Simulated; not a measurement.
## Single-point calculation, with input and output: SiO

- system: SiO
- method: r2SCAN/aug-cc-pVDZ, RKS, dispersion D4

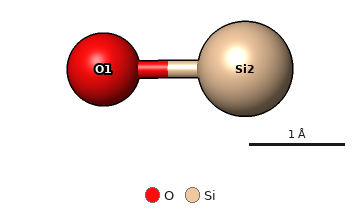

The structure (ball-and-stick view, seen on its broad side; atoms are numbered from 1 in the order of the input).

## Key numbers

```csv
quantity,value
outcome,converged
total energy,−364.659560 hartree
SCF energy,−364.659394 hartree
dispersion energy,−0.000166 hartree
basis functions,82
SCF solution under orbital rotations,stable
hardware,"1 thread of Intel Xeon @ 2.70GHz, 189 GiB of memory available, shared host"
wall time,3.9 s
peak memory,0.13 GiB
```

## Input
```yaml
crystal:
  periodic: [false, false, false]
  atoms:
    - {symbol: O, position_ang: [1.094680, 2.017720, -0.771060]}
    - {symbol: Si, position_ang: [0.442640, 0.663880, -0.823270]}
basis:
  gaussian:
    orbitals: aug-cc-pVDZ
    ghost_atoms: [{symbol: Li, position_ang: [-0.846610, -1.450990, 0.097750]}, {symbol: H, position_ang: [-0.690720, -1.230600, 1.496570]}]
total_charge: 0
hamiltonian:
  xc: {name: r2SCAN}
  dispersion: d4
```

Run as:
```bash
dft run run.yaml --threads 1 --pin off --max-ram 2610MiB --events-out events.jsonl --progress --plain --runs-dir runs
```

## Log
```
Functional definition: r2SCAN
  name "r2SCAN"
  parameter k0 = 0.174
  parameter k1 = 0.065
  parameter a1 = 4.9479
  exchange = r2scan_x(k0 = k0, k1 = k1, a1 = a1)
  correlation = r2scan_c
651 factors; their error is unknown
mean field evaluation 1: about -9913.0105 eV, gradient 7.0e1 eV
mean field evaluation 2: about -9763.0712 eV, gradient 2.0e2 eV
mean field evaluation 4: about -9922.6713 eV, gradient 9.4e0 eV
mean field evaluation 8: about -9922.9253 eV, gradient 1.7e-1 eV
mean field evaluation 16: about -9922.8876 eV, gradient 3.5e-5 eV
mean field -9922.88759180 eV, -364.6593930237 hartree, gradient 3.5e-5 eV, S^2 0.000000; 0 other end points of the search recorded, 0 dependent functions left out
reference -9922.88761156 eV, -364.6593937500 hartree; 11, 11 occupied and 71, 71 virtual orbitals, 651 factors
Total energy: -9922.89213014 eV, -364.6595598048 hartree
```
